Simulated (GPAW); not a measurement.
# Dielectric function and optical constants of SrVO3

Aim: the dielectric function of SrVO3, and the optical constants that follow from it.

Method: DFT, RPBE, plane-wave PAW (GPAW data sets), scalar-relativistic, RPA, optical limit, in GPAW 26.7.0.

### Step 1. The starting structure

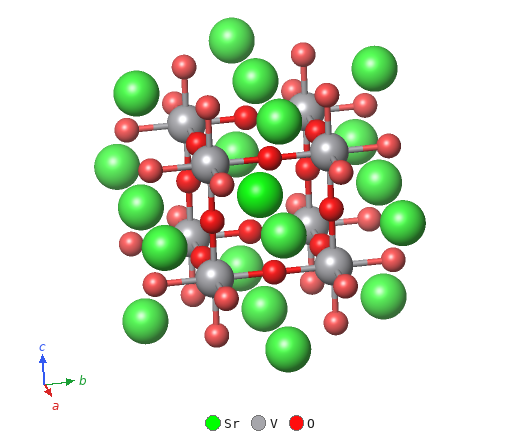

Start, viewed slightly off an axis; strontium green, vanadium grey, oxygen red. Some periodic images of atoms are drawn too.

### Step 2. Ground state

The self-consistent density comes first; it also tells whether there is a gap, which decides the occupations and the need for a Drude term.

This step: DFT, RPBE, plane-wave PAW (GPAW data sets), scalar-relativistic, ground state (GPAW 26.7.0).

File gs.py:

```python
from ase import Atoms
from ase.dft.bandgap import bandgap
from gpaw import GPAW, PW, FermiDirac

atoms = Atoms(['Sr', 'V', 'O', 'O', 'O'],
              cell=[[3.84090000, 0.00000000, 0.00000000],
                    [0.00000000, 3.84090000, 0.00000000],
                    [0.00000000, 0.00000000, 3.84090000]],
              scaled_positions=[[0.50000000, 0.50000000, 0.50000000],
                                [0.00000000, 0.00000000, 0.00000000],
                                [0.00000000, 0.00000000, 0.50000000],
                                [0.00000000, 0.50000000, 0.00000000],
                                [0.50000000, 0.00000000, 0.00000000]],
              pbc=[True, True, True])
atoms.set_initial_magnetic_moments([0.0, 2.0, 0.0, 0.0, 0.0])
atoms.calc = GPAW(mode=PW(450), xc='RPBE', kpts={'size': (6, 6, 6), 'gamma': True},
                  occupations=FermiDirac(0.05), maxiter=150, txt='gs.txt')
print('energy (eV)', atoms.get_potential_energy())
print('Fermi level (eV)', atoms.calc.get_fermi_level())
print('valence electrons', atoms.calc.get_number_of_electrons())
print('gap (eV)', bandgap(atoms.calc, output=None)[0])
print('direct gap (eV)', bandgap(atoms.calc, direct=True, output=None)[0])
print('moments', atoms.get_magnetic_moments().round(3).tolist())
atoms.calc.write('gs.gpw')
```

On the command line:

```
$ OMP_NUM_THREADS=1 python gs.py
```

Numbers of over 12 decimals in the logs are rounded to 6 here.

Output:

```text
__  _  _
 | _ |_)|_||  |
 |__||  | ||/\| - 26.7.0

Versions:
  Python: 3.12.14
  ASE:    3.29.0
  Numpy:  2.5.5
  Scipy:  1.18.1
  Libxc:  7.0.0

Input parameters:
  mode=PW(ecut=450.000000),
  kpts=MonkhorstPack(size=(6, 6, 6), gamma=True),
  maxiter=150,
  occupations=Occupations(name='fermi-dirac', width=0.05, fixmagmom=False),
  xc=XC(name='RPBE')

Diagonalizing LCAO Hamiltonian
Converting LCAO to pw mode
   .--------.
  /|        |
 * |        |
 | |   Sr   |
 | |        |
 O .--------.
 |O        /
 V---O----*

Atoms  # Å, Bohr magnetons
|   | symbol |        x |        y |        z |    initial magnetic moments |
| 0 |     Sr | 1.920450 | 1.920450 | 1.920450 | ( 0.0000,  0.0000,  0.0000) |
| 1 |      V | 0.000000 | 0.000000 | 0.000000 | ( 0.0000,  0.0000,  2.0000) |
| 2 |      O | 0.000000 | 0.000000 | 1.920450 | ( 0.0000,  0.0000,  0.0000) |
| 3 |      O | 0.000000 | 1.920450 | 0.000000 | ( 0.0000,  0.0000,  0.0000) |
| 4 |      O | 1.920450 | 0.000000 | 0.000000 | ( 0.0000,  0.0000,  0.0000) |

Unit cell  # Å
| periodic |        x |        y |        z |  lengths |    angles |
|      yes | 3.840900 | 0.000000 | 0.000000 | 3.840900 | 90.000000 |
|      yes | 0.000000 | 3.840900 | 0.000000 | 3.840900 | 90.000000 |
|      yes | 0.000000 | 0.000000 | 3.840900 | 3.840900 | 90.000000 |

Number of symmetries: 48
Symmetry operations  # r_c * U_cc + t_c -> r_c
|    | kind |            matrix            |
|  0 |  E   |  1, 0, 0,  0, 1, 0,  0, 0, 1 |
|  1 |  σ   |  1, 0, 0,  0, 1, 0,  0, 0,-1 |
|  2 |  σ   |  1, 0, 0,  0, 0, 1,  0, 1, 0 |
|  3 |  C4  |  1, 0, 0,  0, 0, 1,  0,-1, 0 |
|  4 |  C4  |  1, 0, 0,  0, 0,-1,  0, 1, 0 |
|  5 |  σ   |  1, 0, 0,  0, 0,-1,  0,-1, 0 |
|  6 |  σ   |  1, 0, 0,  0,-1, 0,  0, 0, 1 |
|  7 |  C2  |  1, 0, 0,  0,-1, 0,  0, 0,-1 |
|  8 |  σ   |  0, 1, 0,  1, 0, 0,  0, 0, 1 |
|  9 |  C2  |  0, 1, 0,  1, 0, 0,  0, 0,-1 |
| 10 |  C3  |  0, 1, 0,  0, 0, 1,  1, 0, 0 |
| 11 |  S6  |  0, 1, 0,  0, 0, 1, -1, 0, 0 |
| 12 |  S6  |  0, 1, 0,  0, 0,-1,  1, 0, 0 |
| 13 |  C3  |  0, 1, 0,  0, 0,-1, -1, 0, 0 |
| 14 |  C4  |  0, 1, 0, -1, 0, 0,  0, 0, 1 |
| 15 |  S4  |  0, 1, 0, -1, 0, 0,  0, 0,-1 |
| 16 |  C3  |  0, 0, 1,  1, 0, 0,  0, 1, 0 |
| 17 |  S6  |  0, 0, 1,  1, 0, 0,  0,-1, 0 |
| 18 |  σ   |  0, 0, 1,  0, 1, 0,  1, 0, 0 |
| 19 |  C4  |  0, 0, 1,  0, 1, 0, -1, 0, 0 |
| 20 |  C2  |  0, 0, 1,  0,-1, 0,  1, 0, 0 |
| 21 |  S4  |  0, 0, 1,  0,-1, 0, -1, 0, 0 |
| 22 |  S6  |  0, 0, 1, -1, 0, 0,  0, 1, 0 |
| 23 |  C3  |  0, 0, 1, -1, 0, 0,  0,-1, 0 |
| 24 |  S6  |  0, 0,-1,  1, 0, 0,  0, 1, 0 |
| 25 |  C3  |  0, 0,-1,  1, 0, 0,  0,-1, 0 |
| 26 |  C4  |  0, 0,-1,  0, 1, 0,  1, 0, 0 |
| 27 |  σ   |  0, 0,-1,  0, 1, 0, -1, 0, 0 |
| 28 |  S4  |  0, 0,-1,  0,-1, 0,  1, 0, 0 |
| 29 |  C2  |  0, 0,-1,  0,-1, 0, -1, 0, 0 |
| 30 |  C3  |  0, 0,-1, -1, 0, 0,  0, 1, 0 |
| 31 |  S6  |  0, 0,-1, -1, 0, 0,  0,-1, 0 |
| 32 |  C4  |  0,-1, 0,  1, 0, 0,  0, 0, 1 |
| 33 |  S4  |  0,-1, 0,  1, 0, 0,  0, 0,-1 |
| 34 |  S6  |  0,-1, 0,  0, 0, 1,  1, 0, 0 |
| 35 |  C3  |  0,-1, 0,  0, 0, 1, -1, 0, 0 |
| 36 |  C3  |  0,-1, 0,  0, 0,-1,  1, 0, 0 |
| 37 |  S6  |  0,-1, 0,  0, 0,-1, -1, 0, 0 |
| 38 |  σ   |  0,-1, 0, -1, 0, 0,  0, 0, 1 |
| 39 |  C2  |  0,-1, 0, -1, 0, 0,  0, 0,-1 |
| 40 |  σ   | -1, 0, 0,  0, 1, 0,  0, 0, 1 |
| 41 |  C2  | -1, 0, 0,  0, 1, 0,  0, 0,-1 |
| 42 |  C2  | -1, 0, 0,  0, 0, 1,  0, 1, 0 |
| 43 |  S4  | -1, 0, 0,  0, 0, 1,  0,-1, 0 |
| 44 |  S4  | -1, 0, 0,  0, 0,-1,  0, 1, 0 |
| 45 |  C2  | -1, 0, 0,  0, 0,-1,  0,-1, 0 |
| 46 |  C2  | -1, 0, 0,  0,-1, 0,  0, 0, 1 |
| 47 |  i   | -1, 0, 0,  0,-1, 0,  0, 0,-1 |

BZ-sampling:
  Number of BZ points: 216
  Number of IBZ points: 20

  Monkhorst-Pack size: [6, 6, 6]
  Monkhorst-Pack shift: [0.083333, 0.083333, 0.083333]

K-points  # in reciprocal-cell coordinates
|     |                                coordinates |     weight |
|   0 | (  0.00000000,   0.00000000,   0.00000000) | 0.00462963 |
|   1 | (  0.16666667,   0.00000000,   0.00000000) | 0.02777778 |
|   2 | (  0.16666667,   0.16666667,   0.00000000) | 0.05555556 |
|   3 | (  0.16666667,   0.16666667,   0.16666667) | 0.03703704 |
|   4 | (  0.33333333,   0.00000000,   0.00000000) | 0.02777778 |
|   5 | (  0.33333333,   0.16666667,   0.00000000) | 0.11111111 |
|   6 | (  0.33333333,   0.16666667,   0.16666667) | 0.11111111 |
|   7 | (  0.33333333,   0.33333333,   0.00000000) | 0.05555556 |
|   8 | (  0.33333333,   0.33333333,   0.16666667) | 0.11111111 |
|   9 | (  0.33333333,   0.33333333,   0.33333333) | 0.03703704 |
| ... |                                            |            |
|  19 | (  0.50000000,   0.50000000,   0.50000000) | 0.00462963 |

Plane wave coefficients: 1253
Cutoff: 450.000000 eV

Spin-components: 2 (collinear spins)
Bands:           30
Projectors:      26
Spin-degeneracy: 1
Datatype:        complex128

Parallelization:
  kpt:    1
  domain: 1
  band:   1

Density:
  Valence electrons: 41.0
  Components: 2
  Grid points: [20 20 20]
  Charge: 0.0  # |e|

Potential:
  Grid points: [20 20 20]

species:
  Sr:
    name:    Strontium
    id:
    Z:       38.0
    valence: 10
    core:    28
    charge:  0.0  # [|e|]
    compensation charges:
      type: gauss
      rc: 0.40  # [Å]
      lmax: 2
    cutoffs:
      filter: 2.39  # [Å]
      core: 1.85  # [Å]
    projectors
    | kind |    occ | energy [eV] | rcut [Å] |
    |   4s |  2.000 |     -40.924 |    1.291 |
    |   5s |  2.000 |      -3.484 |    1.291 |
    |   4p |  6.000 |     -22.868 |    1.291 |
    |    p |        |       4.343 |    1.291 |
    |    d |        |       0.000 |    1.254 |

    Using partial waves for Sr as LCAO basis

  V:
    name:    Vanadium
    id:
    Z:       23.0
    valence: 13
    core:    10
    charge:  0.0  # [|e|]
    compensation charges:
      type: gauss
      rc: 0.37  # [Å]
      lmax: 2
    cutoffs:
      filter: 2.14  # [Å]
      core: 0.96  # [Å]
    projectors
    | kind |    occ | energy [eV] | rcut [Å] |
    |   3s |  2.000 |     -70.322 |    1.254 |
    |   4s |  2.000 |      -4.648 |    1.254 |
    |   3p |  6.000 |     -44.073 |    1.281 |
    |   4p |  0.000 |      -1.446 |    1.281 |
    |   3d |  3.000 |      -5.111 |    1.169 |
    |    d |        |      22.100 |    1.169 |

    Using partial waves for V as LCAO basis

  O:
    name:    Oxygen
    id:
    Z:       8.0
    valence: 6
    core:    2
    charge:  0.0  # [|e|]
    compensation charges:
      type: gauss
      rc: 0.21  # [Å]
      lmax: 2
    cutoffs:
      filter: 1.17  # [Å]
      core: 0.83  # [Å]
    projectors
    | kind |    occ | energy [eV] | rcut [Å] |
    |   2s |  2.000 |     -24.041 |    0.688 |
    |   2p |  4.000 |      -8.984 |    0.598 |
    |    s |        |       3.170 |    0.688 |
    |    p |        |      18.228 |    0.598 |
    |    d |        |       0.000 |    0.619 |

    Using partial waves for O as LCAO basis

Reference energy: -118458.081328  # eV

eigensolver:
  PPCG
  Converge bands: occupied
  niter=2

density mixing:
  MSR1-Mixer
  Pratt-step length: 0.05
  Maximum mixing coefficient: 0.75
  Old densities: 10
  SVD Regularization: 0.005
  Good broyden scale: 1.0
  Trust region scale: 1.0
  Backstep threshold: 4.0
  History deletion threshold: 6.0
  Fourier metric: weight=20.0, sigma=0.015

occupation numbers:
  Fermi-Dirac:
    width: 0.0500  # eV

poisson solver:
  ecut: 3600.000000  # eV

xc functional:
  name: RPBE with 2 nearest neighbor stencil

convergence criteria:
- Maximum [total energy] change in last 3 cyles: 0.0005 eV / valence electron
- Maximum integral of absolute [dens]ity change: 0.0001 electrons / valence electron
- Maximum integral of absolute [eigenst]ate change: 4e-08 eV^2 / valence electron
maximum number of iterations: 150

SCF iterations
|iter     |      energy | eigst |  dens |  magmom |
|iter:   1||  -38.501416 | +0.18 |       |  +2.0057|
|iter:   2||  -36.982671 | -1.54 | -0.84 |  +1.9554|
|iter:   3||  -34.557967 | -0.60 | -0.90 |  +1.5225|
|iter:   4||  -34.393151 | -1.56 | -1.29 |  +1.3202|
|iter:   5||  -34.383279 | -2.26 | -1.44 |  +1.0441|
|iter:   6||  -34.410498 | -3.21 | -1.86 |  +0.8102|
|iter:   7||  -34.433080 | -3.14 | -2.27 |  +0.5813|
|iter:   8||  -34.433107 | -3.27 | -2.32 |  +0.3473|
|iter:   9||  -34.437543c| -4.12 | -2.58 |  +0.4682|
|iter:  10||  -34.437793c| -5.06 | -3.18 |  +0.5099|
|iter:  11||  -34.437687c| -5.52 | -3.35 |  +0.4864|
|iter:  12||  -34.437720c| -6.98 | -4.00c|  +0.4895|
|iter:  13||  -34.437720c| -7.69c| -4.56c|  +0.4895|

Converged in 13 steps
SCF loop duration: 31.048 s (2.388 s/step)
Energy contributions relative to reference atoms: (reference = -118458.081328)

Energy contributions:
  Kinetic:          21.810829
  Coulomb:         -20.523992
  Zero:             -0.296049
  External:          0.000000
  Xc:              -35.422330
  Entropy:          -0.012356
  Spinorbit:         0.000000
  ----------------------------
  Free energy:     -34.443897
  Extrapolated:    -34.437720

dipole moment: (-31.140749, -31.140749, -31.140749)  # |e|*Ang

Total magnetic moment: (0.000000, 0.000000, 0.489463)

Local magnetic moments
|        x |        y |         z |
| 0.000000 | 0.000000 |  0.000614 |  # Sr   0
| 0.000000 | 0.000000 |  0.466961 |  # V    1
| 0.000000 | 0.000000 | -0.006229 |  # O    2
| 0.000000 | 0.000000 | -0.006229 |  # O    3
| 0.000000 | 0.000000 | -0.006229 |  # O    4

Fermi level: 8.870
Eigenvalues  # (at kpt = [0.000, 0.000, 0.000])
| band index |      eig [eV] | occ [0-1] |      eig [eV] | occ [0-1] |
|          0 |       -57.382 |     1.000 |       -56.875 |     1.000 |
|        ... |               |           |               |           |
|         15 |         5.627 |     1.000 |         5.620 |     1.000 |
|         16 |         5.627 |     1.000 |         5.620 |     1.000 |
|         17 |         6.453 |     1.000 |         6.436 |     1.000 |
|         18 |         6.453 |     1.000 |         6.436 |     1.000 |
|         19 |         6.453 |     1.000 |         6.436 |     1.000 |
|         20 |         7.673 |     1.000 |         8.252 |     1.000 |
|         21 |         7.673 |     1.000 |         8.252 |     1.000 |
|         22 |         7.673 |     1.000 |         8.252 |     1.000 |
|         23 |        10.030 |     0.000 |        10.301 |     0.000 |
|         24 |        10.030 |     0.000 |        10.301 |     0.000 |
|         25 |        12.609 |     0.000 |        12.608 |     0.000 |
|         26 |        12.609 |     0.000 |        12.608 |     0.000 |
|         27 |        13.746 |     0.000 |        13.769 |     0.000 |
|         28 |        15.472 |     0.000 |        15.522 |     0.000 |
|         29 |        15.472 |     0.000 |        15.522 |     0.000 |

No gap
No difference between direct/indirect transitions

--- standard output ---
energy (eV) -34.437720
Fermi level (eV) 8.869900
valence electrons 41.0
gap (eV) 0.0
direct gap (eV) 0.0
moments [0.001, 0.467, -0.006, -0.006, -0.006]
```

It took 34 s on 1 thread of Arm Neoverse V1, shared host; peak memory 0.17 GiB.

Numbers from this step:

| Quantity | Value |
| --- | --- |
| energy | -34.44 eV |
| Fermi energy | 8.870 eV |
| electrons | 41 |
| site moments | 0.001, 0.467, -0.006, -0.006, -0.006 μB |

There are states at the Fermi level within the smearing, so the occupations stay smeared and the carriers get a Drude term.

### Step 3. Bands for the response

At the fixed density, many empty bands are solved on the mesh of the response, since the spectrum sums over them.

This step: DFT, RPBE, plane-wave PAW (GPAW data sets), scalar-relativistic, bands at fixed density (GPAW 26.7.0).

File nscf.py:

```python
from ase.dft.bandgap import bandgap
from gpaw import GPAW, FermiDirac

calc = GPAW('gs.gpw').fixed_density(kpts={'size': (8, 8, 8), 'gamma': True}, nbands=46, convergence={'bands': 40},
                                    occupations=FermiDirac(0.05), txt='nscf.txt')
print('gap (eV)', bandgap(calc, output=None)[0])
print('direct gap (eV)', bandgap(calc, direct=True, output=None)[0])
calc.write('full.gpw', mode='all')
```

On the command line:

```
$ OMP_NUM_THREADS=1 python nscf.py
```

Output:

```text
Diagonalizing LCAO Hamiltonian
Converting LCAO to pw mode
convergence criteria:
- Maximum integral of absolute [eigenst]ate change: 4e-08 eV^2 / valence electron
maximum number of iterations: 150

SCF iterations
|iter     |      energy | eigst |  dens |  magmom |
|iter:   1||             | +2.85 |       |  +0.4895|
|iter:   2||             | +1.77 |       |  +0.4895|
|iter:   3||             | +0.89 |       |  +0.4895|
|iter:   4||             | -0.16 |       |  +0.4895|
|iter:   5||             | -1.10 |       |  +0.4895|
|iter:   6||             | -2.18 |       |  +0.4895|
|iter:   7||             | -3.09 |       |  +0.4895|
|iter:   8||             | -4.12 |       |  +0.4895|
|iter:   9||             | -5.04 |       |  +0.4895|
|iter:  10||             | -6.10 |       |  +0.4895|
|iter:  11||             | -6.94 |       |  +0.4895|
|iter:  12||             | -7.62c|       |  +0.4895|
SCF steps: 12
  __  _  _
 | _ |_)|_||  |
 |__||  | ||/\| - 26.7.0

Versions:
  Python: 3.12.14
  ASE:    3.29.0
  Numpy:  2.5.5
  Scipy:  1.18.1
  Libxc:  7.0.0

Input parameters:
  mode=PW(ecut=450.000000),
  convergence={'bands': 40},
  gpts=array([20, 20, 20]),
  kpts=MonkhorstPack(size=(8, 8, 8), gamma=True),
  maxiter=150,
  nbands=46,
  occupations=Occupations(name='fermi-dirac', width=0.05, fixmagmom=False),
  parallel={},
  xc=XC(name='RPBE')

--- standard output ---
gap (eV) 0.0
direct gap (eV) 0.0
```

It took 70 s on 1 thread; peak memory 0.24 GiB.

(Continued in part 2 of 2.)

[Machine, clock and banner lines and Python warnings are left out of the logs.]

[Logs are printed without paths, hosts, clocks, repeated set-up lines and the standing remarks that a program may print on its own settings, such as how far it seeks lower states.]

[Hosts, paths, dates, database ids (printed as entryN), source tags and the programs' standing remarks are cut or masked in the printed files.]
